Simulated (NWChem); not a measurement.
**Energy and gradient calculation, with input and output: GaH$_{2}$SF$_{3}$**

GaH$_{2}$SF$_{3}$, computed with HF/def2-SVP, RHF (NWChem 7.3.0).

The geometry comes from this level: PBE0-D4/def2-TZVP.

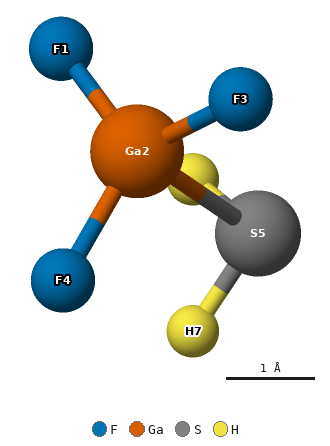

*The input geometry (ball-and-stick view, seen at an oblique angle; atoms are numbered from 1 in the order of the input). Sticks mark near contacts.*

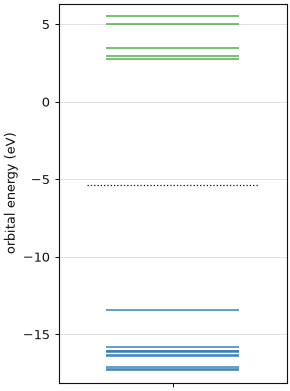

*Orbital energies near the frontier; the dotted line parts filled from empty levels, and levels within 0.02 eV of each other stand side by side.*

Highest filled −13.43 eV, lowest empty 2.74 eV, 16.17 eV apart.

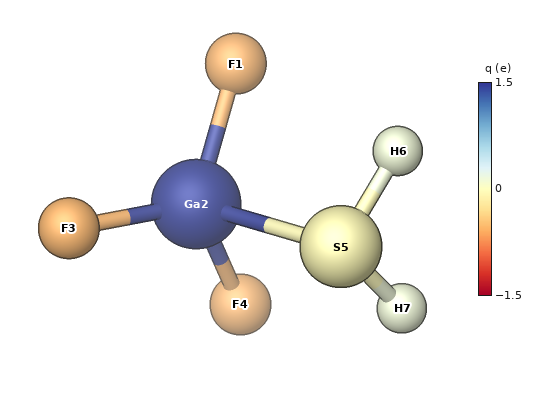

*Mulliken charges, as the colour of each atom (ball-and-stick view, seen at a tilt; atoms are numbered from 1 in the order of the input).*

By element: F −0.57 to −0.56, Ga +1.45, S −0.04 and H +0.14 e.

The input that produced these results follows, with the program's output.

## The input
```python
from ase import Atoms
from ase.calculators.nwchem import NWChem

molecule = Atoms('FGaFFSHH', positions=[
    [-0.744500, -0.993400, 1.556100],
    [0.379100, -0.909600, 0.213400],
    [2.079500, -1.075700, 0.563800],
    [-0.196700, -1.483900, -1.339200],
    [0.121200, 1.520700, -0.246900],
    [-0.959500, 1.598500, 0.552300],
    [-0.617700, 1.275100, -1.345200],
])

calc = NWChem(
    label='f3gah2s',
    theory='scf',
    memory='2200 mb',
    basis='def2-SVP',
    basispar='spherical bse',
    scf={'nopen': '0', 'rhf': None, 'thresh': '1e-08', 'maxiter': '80'},
)
molecule.calc = calc

forces = molecule.get_forces()
print(f"energy = {molecule.get_potential_energy():.6f} eV")
print("forces (eV/A):")
for s, f in zip(molecule.symbols, forces):
    print(f"{s:2s} {f[0]:10.5f} {f[1]:10.5f} {f[2]:10.5f}")
print("dipole (e A):", molecule.get_dipole_moment().round(4))
```

## File f3gah2s.nwi
```
title "f3gah2s"

permanent_dir f3gah2s

scratch_dir f3gah2s

start f3gah2s

geometry units angstrom nocenter noautosym noautoz
  F  -7.4450000000000005e-01 -9.9339999999999995e-01 1.5561000000000000e+00
  Ga 3.7909999999999999e-01 -9.0959999999999996e-01 2.1340000000000001e-01
  F  2.0794999999999999e+00 -1.0757000000000001e+00 5.6379999999999997e-01
  F  -1.9670000000000001e-01 -1.4839000000000000e+00 -1.3391999999999999e+00
  S  1.2120000000000000e-01 1.5206999999999999e+00 -2.4690000000000001e-01
  H  -9.5950000000000002e-01 1.5985000000000000e+00 5.5230000000000001e-01
  H  -6.1770000000000003e-01 1.2750999999999999e+00 -1.3452000000000000e+00
end

memory 2200 mb

basis spherical bse noprint
   * library def2-SVP
end

scf
  nopen 0
  rhf
  thresh 1e-08
  maxiter 80
end

task scf gradient
```

Launched with:
```bash
export ASE_NWCHEM_COMMAND="nwchem PREFIX.nwi > PREFIX.nwo"
python run.py
```

## The program's output
```
energy = -71288.119955 eV
forces (eV/A):
F     0.25541    0.01327   -0.33594
Ga    0.12804   -0.45483    0.10146
F    -0.36834   -0.01419   -0.06726
F     0.11878    0.13385    0.38078
S    -0.62719    0.10639   -0.13005
H     0.25629    0.09868   -0.02648
H     0.23706    0.11673    0.07754
dipole (e A): [-0.3902  1.0039 -0.2412]
```

## Key numbers

| quantity | value |
| --- | --- |
| outcome | converged |
| total energy | −2619.790109 hartree |
| basis functions | 102 |
| largest force | 0.649 eV/Å |
| HOMO | −13.43 eV |
| LUMO | 2.74 eV |
| dipole moment | 5.30 D |
| hardware | 1 thread of Intel Xeon @ 2.90GHz (Ice Lake), 16 GiB of memory available, shared host |
| wall time | 27 s |
| peak memory | 0.1 GiB |
